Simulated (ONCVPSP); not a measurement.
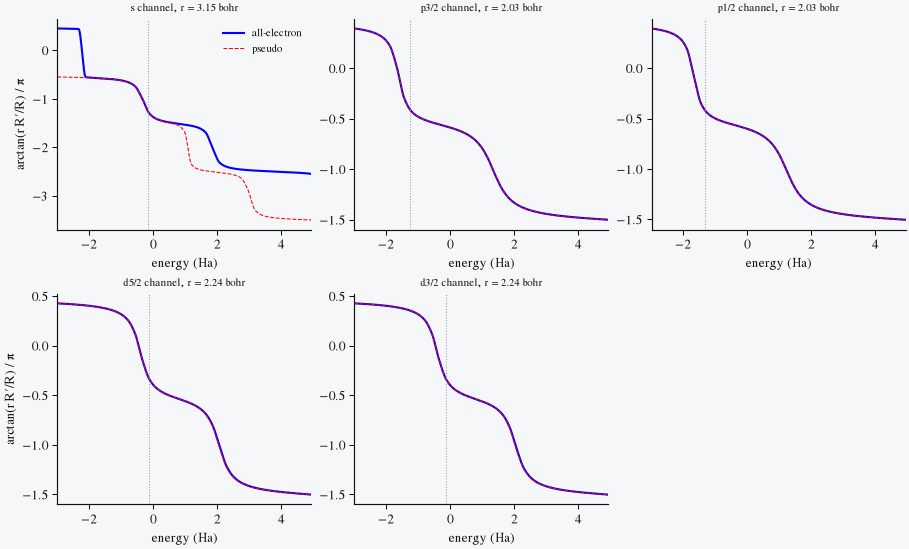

Unwrapped phase arctan(r R′/R) in units of π against energy, all-electron (solid) and pseudo (dashed); the pseudo phase is matched to the all-electron one at the reference energy. Here R(r) is the radial function. A near-vertical step is a level narrower than the spacing of the points behind the curves. The dotted line marks the reference energy of the channel.

Input of ONCVPSP 4.0.1:

```
# ATOM AND REFERENCE CONFIGURATION
# atsym  z   nc   nv     iexc    psfile
  Nb 41.00    7    3        3      upf
#
#   n    l    f
    1    0    2.00
    2    0    2.00
    2    1    6.00
    3    0    2.00
    3    1    6.00
    3    2   10.00
    4    0    2.00
    4    1    6.00
    4    2    4.00
    5    0    1.00
#
# PSEUDOPOTENTIAL AND OPTIMIZATION
# lmax
    2
#
#   l,   rc,      ep,       ncon, nbas, qcut
    0    3.10    0.00    3    7    2.50
    1    2.00    0.00    4    8    6.00
    2    2.20    0.00    4    9    8.30
#
# LOCAL POTENTIAL
# lloc, lpopt,  rc(5),   dvloc0
    4    4    1.35   -1.00
#
# VANDERBILT-KLEINMAN-BYLANDER PROJECTORs
# l, nproj, debl
    0    1    1.00
    1    2    2.60
    2    1    1.50
#
# MODEL CORE CHARGE
# icmod, fcfact, rcfact
    3    2.75    1.75
#
# LOG DERIVATIVE ANALYSIS
# epsh1, epsh2, depsh
   -3.00    5.00    0.02
#
# OUTPUT GRID
# rlmax, drl
    6.00    0.01
#
# TEST CONFIGURATIONS
# ncnf
    4
# nvcnf
#   n    l    f
    3
    4    1    6.00
    4    2    4.00
    5    0    0.00
#
    3
    4    1    6.00
    4    2    3.00
    5    0    0.00
#
    3
    4    1    6.00
    4    2    2.00
    5    0    0.00
#
    3
    4    1    5.00
    4    2    4.00
    5    0    1.00
#
```

Command:
```bash
oncvpspr.x < Nb.dat > Nb.out
```

Functional and relativity: LDA (Perdew-Zunger), fully relativistic.

### What does the plot say about ghosts?

Going away from the reference energies, the phases part by more than π/2 in: s at about 1.1 Ha (above its reference energy, pseudo phase lower); s at about -2.2 Ha (below its reference energy, pseudo phase lower, at the 4s core level, which only the all-electron atom has). Such a step is either a state that only one of the two atoms has or an ordinary level shifted in energy. The separate test gives: GHOST(-) flagged for s at -97.2 eV; no localised positive-energy state flagged. The bound ghosts lie below the range of the plot.

### How far from the reference energy is each channel transferable, at a tolerance of 0.05 rad?

s: between about -2.1 and 0.6 Ha; p3/2: over the whole range drawn; p1/2: over the whole range drawn; d5/2: up to about 2.0 Ha; d3/2: over the whole range drawn.

Time and hardware: the ONCVPSP run behind this took 5.1 s of wall time on one thread (processor not recorded).
